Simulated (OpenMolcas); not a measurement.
Run report: AlCl₂F, excited-state calculation (part 1 of 2)

The run: excited-state calculation of AlCl₂F. Method and program: CASSCF/aug-cc-pVDZ (OpenMolcas 26.06).

The geometry comes from this level: PBE0-D4/def2-TZVP.

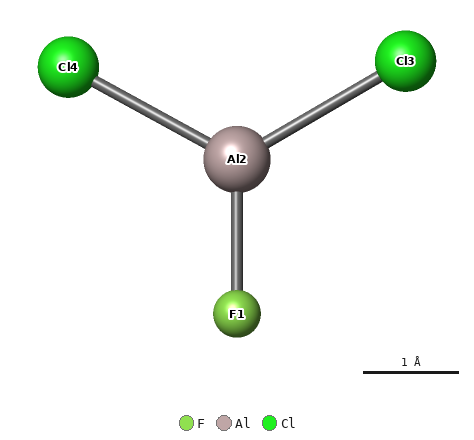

*The structure as given in the input (ball-and-stick view, seen at a tilt; atoms are numbered from 1 in the order of the input). Sticks mark near contacts.*

Input file:
```
&GATEWAY
  Coord
  4
  bohr
  F      0.16519986     0.73362948     3.17918075
  Al     0.00907069     0.04068580     0.17687837
  Cl     2.31121064    -2.76597323    -1.25373880
  Cl    -2.48550008     1.99163905    -2.10233921
  Basis=aug-cc-pVDZ
  Group=NoSym
  RICD

&SEWARD

&RASSCF
  FileOrb=$CurrDir/step2.RasOrb
  Spin=1
  Nactel=6 0 0
  Inactive=25
  Ras2=5
  CIRoot=6 6 1
  OrbListing=Nothing

&RASSI
  NrOfJobIphs=1 all
```

Launch command:
```bash
export MOLCAS_MEM=1860
pymolcas step3.inp > step3.log
```

What the program printed:
```
--- Start Module: gateway ---

                                              &GATEWAY

                       available to each process: 1.9 GB of memory, 1 thread

++    Symmetry information:
      ---------------------

                    Character Table for C1

                             E
                    a        1  x, y, xy, Rz, z, xz, Ry, yz, Rx, I
--

++    Basis set information:
      ----------------------

      Basis set label: F.AUG-CC-PVDZ.........

      Electronic valence basis set:
      ------------------
      Associated Effective Charge   9.000000 au
      Associated Actual Charge      9.000000 au
      Nuclear Model: Point charge

      Shell  nPrim  nBasis  Cartesian Spherical Contaminant
         s      10       4        X
         p       5       3        X
         d       2       2                 X

      Basis set label: AL.AUG-CC-PVDZ.........

      Electronic valence basis set:
      ------------------
      Associated Effective Charge  13.000000 au
      Associated Actual Charge     13.000000 au
      Nuclear Model: Point charge

      Shell  nPrim  nBasis  Cartesian Spherical Contaminant
         s      13       5        X
         p       9       4        X
         d       2       2                 X

      Basis set label: CL.AUG-CC-PVDZ.........

      Electronic valence basis set:
      ------------------
      Associated Effective Charge  17.000000 au
      Associated Actual Charge     17.000000 au
      Nuclear Model: Point charge

      Shell  nPrim  nBasis  Cartesian Spherical Contaminant
         s      13       5        X
         p       9       4        X
         d       2       2                 X
--

++    Molecular structure info:
      -------------------------

                    ************************************************
                    **** Cartesian Coordinates / bohr, angstrom ****
                    ************************************************

     Center  Label                x              y              z                     x              y              z
        1      F1               0.165200       0.733629       3.179181              0.087420       0.388220       1.682350
        2      AL2              0.009071       0.040686       0.176878              0.004800       0.021530       0.093600
        3      CL3              2.311211      -2.765973      -1.253739              1.223040      -1.463690      -0.663450
        4      CL4             -2.485500       1.991639      -2.102339             -1.315270       1.053930      -1.112510

                    ***************************************
                    *    InterNuclear Distances / bohr    *
                    ***************************************

               1 F1            2 AL2           3 CL3           4 CL4
    1 F1       0.000000
    2 AL2      3.085185        0.000000
    3 CL3      6.041801        3.901775        0.000000
    4 CL4      6.041792        3.901786        6.809070        0.000000

                    *******************************************
                    *    InterNuclear Distances / angstrom    *
                    *******************************************

               1 F1            2 AL2           3 CL3           4 CL4
    1 F1       0.000000
    2 AL2      1.632610        0.000000
    3 CL3      3.197183        2.064730        0.000000
    4 CL4      3.197179        2.064736        3.603205        0.000000
--

            Nuclear Potential Energy            244.29536182 au

--- Stop Module: gateway /rc=_RC_ALL_IS_WELL_ ---

--- Start Module: seward ---

                                              &SEWARD

                       available to each process: 1.9 GB of memory, 1 thread

               SEWARD will generate:
                  Multipole Moment integrals up to order  2
                  Kinetic Energy integrals
                  Nuclear Attraction integrals (point charge)
                  One-Electron Hamiltonian integrals
                  Velocity integrals
                  Orbital angular momentum around ( -0.0234  -0.1039  -0.4502 )
                  Velocity quadrupole around ( -0.0234  -0.1039  -0.4502 )
                  RI decomposed two-electron repulsion integrals stored Cholesky style
                   - acCD auxiliary basis
                   - CD Threshold:   1.00E-04

                   Integrals are discarded if absolute value <: 1.00E-14
                   Integral cutoff threshold is set to       <: 1.00E-16

            Nuclear Potential Energy            244.29536182 au

      Basis set specifications :
      Symmetry species         a
      Basis functions          104

--- Stop Module: seward /rc=_RC_ALL_IS_WELL_ ---
--- Module seward spent 1 second ---

--- Start Module: rasscf ---

                                              &RASSCF

                       available to each process: 1.9 GB of memory, 1 thread

      Header of the ONEINT file:
      --------------------------

      OrdInt status: non-squared

      Cartesian coordinates in angstrom:
      -----------------------------------------------------
      No.  Label        X            Y            Z
      -----------------------------------------------------
       1   F1         0.08742000   0.38822000   1.68235000
       2   AL2        0.00480000   0.02153000   0.09360000
       3   CL3        1.22304000  -1.46369000  -0.66345000
       4   CL4       -1.31527000   1.05393000  -1.11251000
      -----------------------------------------------------
      Nuclear repulsion energy =  244.29536182

++    Wave function specifications:
      -----------------------------

      Number of closed shell electrons          50
      Number of electrons in active shells       6
      Max number of holes in RAS1 space          0
      Max nr of electrons in RAS3 space          0
      Number of inactive orbitals               25
      Number of active orbitals                  5
      Number of secondary orbitals              74
      Spin quantum number                      0.0
      State symmetry                             1
--

++    Orbital specifications:
      -----------------------

      Symmetry species                           1
                                                 a
      Frozen orbitals                            0
      Inactive orbitals                         25
      Active orbitals                            5
      RAS1 orbitals                              0
      RAS2 orbitals                              5
      RAS3 orbitals                              0
      Secondary orbitals                        74
      Deleted orbitals                           0
      Number of basis functions                104
--

++    CI expansion specifications:
      ----------------------------

      Number of CSFs                            50
      Number of spin combinations               55
      Number of determinants                   100
      Number of root(s) required                 6
      Root chosen for geometry opt.              6
      CI roots used                              1     2     3     4     5     6
      weights                                0.167 0.167 0.167 0.167 0.167 0.167
      highest root included in the CI            6
      max. size of the explicit Hamiltonian     50
--

++    Optimization specifications:
      ----------------------------

      RASSCF algorithm: LK RI/DF
      Maximum number of macro iterations       200
      Maximum number of SX iterations          100
      Threshold for RASSCF energy            1.000E-08
      Threshold for max MO rotation          1.000E-01
      Threshold for max BLB element          1.000E-04
      Level shift parameter                  5.000E-01
      Make Quasi-Newton update
--

      The MO-coefficients are taken from the file:
      step2.RasOrb
      Title: RASSCF average (pseudo-natural) orbitals

      Total molecular charge    0.00

      ************************************************************************************************************************
      *                                            Wave function control section                                             *
      ************************************************************************************************************************

                                         RASSCF iterations: Energy and convergence statistics
                                         ----------------------------------------------------

          iter iter root      energy       change     param      element    value   shift minimum  type update hh:mm:ss
 Nr of preliminary CI iterations:   1
      Total energies have been shifted. Add                -1000.00 au
        1   1    3    0  -260.35032285    0.00E+00   1.46E-05   19  29 1 -6.62E-06   0.49   0.00    SX    NO    0:00:01
        2   1    3    0  -260.35032285   -1.08E-09   1.31E-05   30  31 1  3.75E-06   0.49   0.00    SX    NO    0:00:00
        3   1    3    0  -260.35032285   -4.79E-10   1.17E-05   30  31 1  3.35E-06   0.49   0.00    SX    NO    0:00:00
        4   1    3    0  -260.35032285   -2.67E-10   1.04E-05   30  31 1  2.99E-06   0.49   0.00    SX    NO    0:00:00
      Convergence after  4 iterations
        5   1    3    0  -260.35032285   -1.69E-10   1.04E-05   30  31 1  2.67E-06   0.49   0.00    SX    NO    0:00:00

      ************************************************************************************************************************
                                                      Wave function printout:
                       occupation of active orbitals, and spin coupling of open shells (u,d: Spin up or down)
      ************************************************************************************************************************

      Note: transformation to natural orbitals
      has been made, which may change the order of the CSFs.

      printout of CI-coefficients larger than  0.05 for root  1
      energy=   -1260.592376
      conf/sym  11111     Coeff  Weight
             1  22200  -0.97307 0.94687
             9  2u20d  -0.17784 0.03163
            15  u22d0  -0.13800 0.01904

      printout of CI-coefficients larger than  0.05 for root  2
      energy=   -1260.329125
      conf/sym  11111     Coeff  Weight
             2  22ud0   0.99821 0.99641

      printout of CI-coefficients larger than  0.05 for root  3
      energy=   -1260.325701
      conf/sym  11111     Coeff  Weight
             7  2u2d0  -0.99680 0.99361

      printout of CI-coefficients larger than  0.05 for root  4
      energy=   -1260.316259
      conf/sym  11111     Coeff  Weight
             4  22u0d   0.99754 0.99509

      printout of CI-coefficients larger than  0.05 for root  5
      energy=   -1260.292640
      conf/sym  11111     Coeff  Weight
             1  22200   0.10747 0.01155
             9  2u20d  -0.90112 0.81201
            15  u22d0   0.41505 0.17227

      printout of CI-coefficients larger than  0.05 for root  6
      energy=   -1260.245836
      conf/sym  11111     Coeff  Weight
            17  u220d   0.99691 0.99383
            36  022ud  -0.06001 0.00360

      Natural orbitals and occupation numbers for root  1
      sym 1:   1.994297   1.993977   1.999909   0.005715   0.006102

      Natural orbitals and occupation numbers for root  2
      sym 1:   1.999259   1.998309   1.003639   0.996169   0.002623

      Natural orbitals and occupation numbers for root  3
      sym 1:   1.996977   1.002688   1.999795   0.996962   0.003577

      Natural orbitals and occupation numbers for root  4
      sym 1:   1.998083   1.998503   1.000960   0.003593   0.998860

      Natural orbitals and occupation numbers for root  5
      sym 1:   1.824942   1.246599   1.999693   0.175679   0.753087

      Natural orbitals and occupation numbers for root  6
      sym 1:   1.001723   1.997706   1.999902   0.002907   0.997762

      ************************************************************************************************************************
      *                                                    Final results                                                     *
      ************************************************************************************************************************

++    Final optimization conditions:
      ------------------------------

      Average CI energy                           -1260.35032285
      RASSCF energy for state  6                  -1260.24583584
      Super-CI energy                                -0.00000000
      RASSCF energy change                           -0.00000000
      Max change in MO coefficients              -1.537E-05
      Max non-diagonal density matrix element     1.042E-05
      Maximum BLB matrix element                  2.670E-06
      (orbital pair  30,  31 in symmetry   1)
      Norm of electronic gradient            6.370E-02
--

      Final state energy(ies):
      ------------------------

::    RASSCF root number  1 Total energy:  -1260.59237630
::    RASSCF root number  2 Total energy:  -1260.32912511
::    RASSCF root number  3 Total energy:  -1260.32570109
::    RASSCF root number  4 Total energy:  -1260.31625915
::    RASSCF root number  5 Total energy:  -1260.29263963
::    RASSCF root number  6 Total energy:  -1260.24583584
      Von Neumann Entropy (Root   1) =  0.05816

      Mulliken population analysis for root number:  1
      -----------------------------------------------

++    Molecular charges:
      ------------------

      Mulliken charges per centre
      ---------------------------

                F1      AL2     CL3     CL4
      Total    9.8039 11.3267 17.4299 17.4395

      N-E     -0.8039  1.6733 -0.4299 -0.4395

      Total electronic charge=   56.000000

      Total            charge=   -0.000000
--

      Expectation values of various properties for root number:  1
      -----------------------------------------------------------

++    Molecular properties:
      ---------------------

      Charge (e):
                      =   -0.0000
      Dipole Moment (debye):
      Origin of the operator (angstrom)=   -0.0124   -0.0550   -0.2382
                   X= -1.6509E-01               Y=  6.6774E-02               Z= -3.6225E-01           Total=  4.0366E-01
      Quadrupole Moment (debye*angstrom):
      Origin of the operator (angstrom)=   -0.0124   -0.0550   -0.2382
                  XX= -4.1591E+01              XY=  3.3731E+00              XZ= -5.0398E-01              YY= -4.2306E+01
                  YZ= -2.0139E+00              ZZ= -4.7126E+01
      In traceless form (debye*angstrom)
                  XX=  3.1254E+00              XY=  5.0597E+00              XZ= -7.5597E-01              YY=  2.0528E+00
                  YZ= -3.0209E+00              ZZ= -5.1782E+00
--

      Von Neumann Entropy (Root   2) =  1.01434

      Mulliken population analysis for root number:  2
      -----------------------------------------------

++    Molecular charges:
      ------------------

      Mulliken charges per centre
      ---------------------------

                F1      AL2     CL3     CL4
      Total    9.7196 12.3610 17.4231 16.4963

      N-E     -0.7196  0.6390 -0.4231  0.5037

      Total electronic charge=   56.000000

      Total            charge=   -0.000000
--

      Expectation values of various properties for root number:  2
      -----------------------------------------------------------

++    Molecular properties:
      ---------------------
```

Cost: the OpenMolcas run behind this (4 atoms in its input) took 12 s of wall time on one thread of Intel Xeon Platinum 8259CL (Skylake/Cascade Lake). The host was shared with other jobs, which can slow a run.
